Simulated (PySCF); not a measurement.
## CH₄Ga: single-point calculation

CH₄Ga, multiplicity 2, computed with MP2/cc-pVDZ, UHF (PySCF 2.14.0).

The geometry comes from this level: PBE0-D4/def2-TZVP.

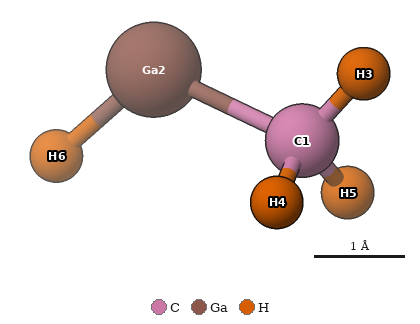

**Figure 1.** The structure (ball-and-stick view, seen at a tilt; atoms are numbered from 1 in the order of the input). Sticks mark near contacts.

**Key numbers**

- outcome: converged
- total energy: −1963.590104 hartree
- SCF energy: −1963.371059 hartree
- correlation energy: −0.219045 hartree
- basis functions: 61
- ⟨S²⟩: 0.757
- hardware: 1 thread of Intel Xeon (Sapphire Rapids), 16 GiB of memory available, shared host
- wall time: 1.3 s
- peak memory: 0.14 GiB

**Input file (input.py)**
```python
# [CH3][GaH]
from pyscf import gto, scf, mp

mol = gto.M(
    atom=[
    ('C', (-0.029300, -0.418300, -0.518000)),
    ('Ga', (0.685700, 0.372600, 1.162100)),
    ('H', (0.574700, -1.243100, -0.892900)),
    ('H', (-1.046400, -0.775600, -0.328700)),
    ('H', (-0.085700, 0.364700, -1.280300)),
    ('H', (-0.056900, 1.635600, 1.811600)),
],
    max_memory=1860,
    verbose=3,
    basis='cc-pvdz',
    spin=1,
)

hf = scf.UHF(mol)
hf.conv_tol = 0.001
hf.kernel()

pt = mp.MP2(hf, frozen=10).run()
etot = pt.e_tot
print('E(%s) = %.9f' % ('MP2', etot))
```

Run as:
```bash
OMP_NUM_THREADS=1 python input.py
```

**What the program printed**
```
WARN: HOMO -0.0839167959721077 >= LUMO -0.0839167959721077

converged SCF energy = -1963.37105887219  <S^2> = 0.75681225  2S+1 = 2.0068007
E(UMP2) = -1963.59010394958  E_corr = -0.219045077390093
E(SCS-UMP2) = -1963.59356080643  E_corr = -0.22250193423862
E(MP2) = -1963.590103950
```
